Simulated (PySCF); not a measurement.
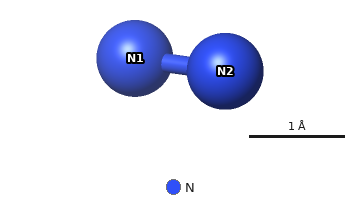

Figure 1. The starting structure (ball-and-stick view, seen at a tilt; atoms are numbered from 1 in the order of the input). Bond lengths as drawn: N–N 1.13 Å.

# N$_{2}$ (charge +1): geometry relaxation

The run: geometry relaxation of N$_{2}$, charge +1, multiplicity 2. Method and program: PBE/6-31G*, UKS (PySCF 2.14.0).

The atoms were displaced at random from an optimised geometry. The geometry is that of the parent species in another charge or spin state. Figures and captions count atoms from 1; the log counts them from 0 in places.

Log
```
#|     Arguments passed to driver run_optimizer():      |#
customengine              <pyscf.geomopt.geometric_solver.PySCFEngine object>
maxiter                   80
----------------------------------------------------------
Custom engine selected.
Bonds will be generated from interatomic distances less than 1.20 times sum of covalent radii
6 internal coordinates being used (instead of 6 Cartesians)
Internal coordinate system (atoms numbered from 1):
Distance 1-2
Translation-X 1-2
Translation-Y 1-2
Translation-Z 1-2
Rotation-A 1-2
Rotation-B 1-2
Rotation-C 1-2
<class 'geometric.internal.Distance'> : 1
<class 'geometric.internal.TranslationX'> : 1
<class 'geometric.internal.TranslationY'> : 1
<class 'geometric.internal.TranslationZ'> : 1
<class 'geometric.internal.RotationA'> : 1
<class 'geometric.internal.RotationB'> : 1
<class 'geometric.internal.RotationC'> : 1
> ===== Optimization Info: ====
> Job type: Energy minimization
> Maximum number of optimization cycles: 80
> Initial / maximum trust radius (Angstrom): 0.100 / 0.300
> Convergence Criteria:
> Will converge when all 5 criteria are reached:
>  |Delta-E| < 1.00e-06
>  RMS-Grad  < 3.00e-04
>  Max-Grad  < 4.50e-04
>  RMS-Disp  < 1.20e-03
>  Max-Disp  < 1.80e-03
> === End Optimization Info ===

Geometry optimization cycle 1
Cartesian coordinates (Angstrom)
 Atom        New coordinates             dX        dY        dZ
   N   0.488597  -0.155063   0.251132    0.000000  0.000000  0.000000
   N  -0.483576   0.136059  -0.234840    0.000000  0.000000  0.000000

WARN: HOMO -0.369748589518925 >= LUMO -0.369748589518925

converged SCF energy = -108.842048579467  <S^2> = 0.75211115  2S+1 = 2.00211
--------------- SecondOrderUKS_Scanner gradients ---------------
         x                y                z
0 N    -0.0019263091     0.0005776856    -0.0009680639
1 N     0.0019263091    -0.0005776856     0.0009680639
----------------------------------------------
cycle 1: E = -108.842048579  dE = -108.842  norm(grad) = 0.00315643
Step    0 : Gradient = 2.232e-03/2.232e-03 (rms/max) Energy = -108.8420485795
Hessian Eigenvalues: 5.00000e-02 5.00000e-02 5.00000e-02 ... 5.00000e-02 5.00000e-02 1.53579e+00

Geometry optimization cycle 2
Cartesian coordinates (Angstrom)
 Atom        New coordinates             dX        dY        dZ
   N   0.488880  -0.155168   0.251394    0.000283 -0.000104  0.000261
   N  -0.483859   0.136163  -0.235101   -0.000283  0.000104 -0.000261
converged SCF energy = -108.842050362296  <S^2> = 0.75211576  2S+1 = 2.0021146
--------------- SecondOrderUKS_Scanner gradients ---------------
         x                y                z
0 N    -0.0001882648     0.0000571917    -0.0000989730
1 N     0.0001882648    -0.0000571917     0.0000989730
----------------------------------------------
cycle 2: E = -108.842050362  dE = -1.78283e-06  norm(grad) = 0.000311481
Step    1 : Displace = 3.845e-04/3.845e-04 (rms/max) Trust = 1.000e-01 (=) Grad = 2.203e-04/2.203e-04 (rms/max) E (change) = -108.8420503623 (-1.783e-06) Quality = 1.099
Hessian Eigenvalues: 4.99424e-02 5.00000e-02 5.00000e-02 ... 5.00000e-02 5.00000e-02 1.38508e+00

Geometry optimization cycle 3
Cartesian coordinates (Angstrom)
 Atom        New coordinates             dX        dY        dZ
   N   0.488866  -0.155184   0.251511   -0.000015 -0.000017  0.000118
   N  -0.483844   0.136180  -0.235219    0.000015  0.000017 -0.000118
converged SCF energy = -108.842050381612  <S^2> = 0.75211627  2S+1 = 2.0021151
--------------- SecondOrderUKS_Scanner gradients ---------------
         x                y                z
0 N     0.0000026705     0.0000000397    -0.0000036432
1 N    -0.0000026705    -0.0000000397     0.0000036432
----------------------------------------------
cycle 3: E = -108.842050382  dE = -1.93158e-08  norm(grad) = 6.38845e-06
```

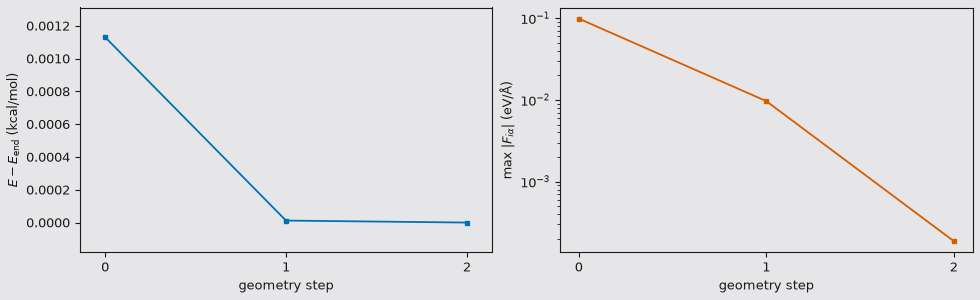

Figure 2. Progress of the relaxation, step by step (steps are counted from 0). The energy falls by next to nothing (0.0 kcal/mol) in 2 geometry steps. The largest force component goes from 0.099 to 0.00019 eV/Å. No atom moves by more than 0.005 Å after the best rigid fit.

```
Step    2 : Displace = 4.232e-05/4.232e-05 (rms/max) Trust = 1.414e-01 (+) Grad = 4.517e-06/4.517e-06 (rms/max) E (change) = -108.8420503816 (-1.932e-08) Quality = 1.043
Hessian Eigenvalues: 4.99424e-02 5.00000e-02 5.00000e-02 ... 5.00000e-02 5.00000e-02 1.38508e+00
Converged! =D

converged: True
N           0.48886557       -0.15518417        0.25151113
N          -0.48384421        0.13617983       -0.23521882

WARN: HOMO -0.369560188357629 >= LUMO -0.369560188357629

converged SCF energy = -108.842050381612  <S^2> = 0.75211626  2S+1 = 2.0021151
E = -108.8420503816 Eh
frequencies (1/cm) [2281.4]
temperature 298.1500 [K]
pressure 101325.00 [Pa]
Rotational constants [GHz] inf 56.91089 56.91089
Symmetry number 2
Zero-point energy (ZPE) 0.00520 [Eh]   13645.940 [J/mol]
                           tot       elec      trans        rot        vib
Entropy [J/mol/K]       197.645      5.763    150.310     41.570      0.002
Cv [J/mol/K]             20.803      0.000     12.472      8.314      0.017
Cp [J/mol/K]             29.117      0.000     20.786      8.314      0.017
Internal energy [J/mol]                      3718.434   2478.956  13646.392
Internal energy [Eh]   -108.83449  -108.84205
Enthalpy [J/mol]                             6197.391   2478.956  13646.392
Enthalpy [Eh]          -108.83355
Gibbs free energy [J/mol]                  -38617.619  -9915.018  13645.899
Gibbs free energy [Eh] -108.85599
```

Trajectory as extended XYZ (Å, eV, eV/Å), 3 frames, from step=0 to step=2
```
2
Properties=species:S:1:pos:R:3:forces:R:3 step=0 energy=-2961.74302
N     0.4886   -0.1551    0.2511    0.0991  -0.0297   0.0498
N    -0.4836    0.1361   -0.2348   -0.0991   0.0297  -0.0498
2
Properties=species:S:1:pos:R:3:forces:R:3 step=1 energy=-2961.74307
N     0.4889   -0.1552    0.2514    0.0097  -0.0029   0.0051
N    -0.4839    0.1362   -0.2351   -0.0097   0.0029  -0.0051
2
Properties=species:S:1:pos:R:3:forces:R:3 step=2 energy=-2961.74307
N     0.4889   -0.1552    0.2515   -0.0001   0.0000   0.0002
N    -0.4838    0.1362   -0.2352    0.0001   0.0000  -0.0002
```

The run was set up as follows.

The input (calc.py)
```python
import numpy
from pyscf import gto, dft, symm
from pyscf.hessian import thermo
from pyscf.geomopt.geometric_solver import kernel as optimise

molecule = gto.M(
    atom='''
N      0.923315    -0.293027     0.474571
N     -0.913826     0.257114    -0.443783
''',
    unit='bohr',
    basis='6-31g*',
    verbose=3,
    spin=1,
    max_memory=1860,
    charge=1,
)

myscf = dft.UKS(molecule)
myscf.xc = 'pbe'
myscf.conv_tol = 1e-10
myscf.grids.level = 4
myscf = myscf.newton()
converged, mol_eq = optimise(myscf, maxsteps=80)
print('converged:', converged)
print(mol_eq.tostring())

myscf.reset(mol_eq)
molecule = mol_eq
myscf.kernel()
e_tot = myscf.e_tot
print('E = %.10f Eh' % e_tot)
hess = myscf.Hessian().kernel()
modes = thermo.harmonic_analysis(molecule, hess)
print('frequencies (1/cm)', numpy.round(modes['freq_wavenumber'], 1))
symm.geom.TOLERANCE = 1e-3  # for the symmetry number
th = thermo.thermo(myscf, modes['freq_au'], 298.15, 101325)
thermo.dump_thermo(molecule, th)
```

Launched with:
```bash
OMP_NUM_THREADS=1 python calc.py
```

Results in brief

```tsv
quantity	value
outcome	converged
total energy	−108.842050 hartree
basis functions	28
⟨S²⟩	0.752
zero-point energy	0.005197 hartree
wavenumbers, lowest and highest	2281 cm⁻¹
hardware	1 thread of Intel Xeon (Granite Rapids), 64 GiB of memory available, shared host
wall time	13 s
peak memory	0.52 GiB
```

Remarks

The record of the run, not the program, notes: dipole of an ion depends on the origin.
